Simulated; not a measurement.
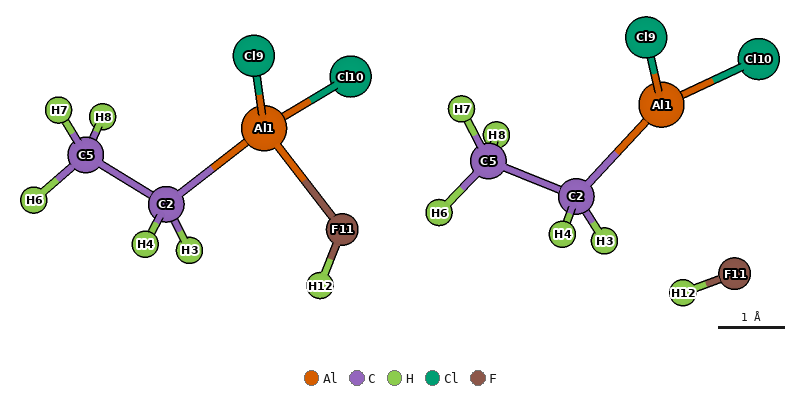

Two geometries of C2H6AlCl2F, drawn at one scale. One is the start of a relaxation, the other its converged end. Style: ball-and-stick. Shown at a tilt.

Method: RHF/6-31G*. Settings: no spin polarisation; force threshold 0.03 eV/Å; at most 50 steps.

Question: Which one is relaxed?

Answer: The left one is the relaxed one. The run was meant to prepare an end point of a later path (reaction) calculation, from a guessed geometry; whether the relaxed structure still is that end point isn't judged here. The atom that moves furthest after the best rigid fit is F11 (0.68 Å). By element the largest moves are F 0.68 Å, H 0.66 Å, Al 0.36 Å, Cl 0.31 Å, C 0.20 Å. Near-neighbour distances that change, for instance: Al1–F11 2.878 → 2.062 Å, Al1–Cl10 2.101 → 2.121 Å, F11–H12 0.918 → 0.924 Å. New bonds form, among them: Al1–F11 (2.88 → 2.06 Å). Bond angles that change, for instance: C2–Al1–Cl10 122.9° → 119.5°. Over 9 accepted moves (10 points after the start) the energy falls by 37.1 kJ/mol. Largest force component: 0.36 eV/Å at the start, 0.024 eV/Å at the end. The line search rejected the trial step at point 1 of the run, counted from 0. The run took 21 s on 2 threads of Arm Neoverse V2, on a shared host, peak memory 0.27 GiB.

Limits of the set-up: Hartree-Fock leaves out electron correlation.
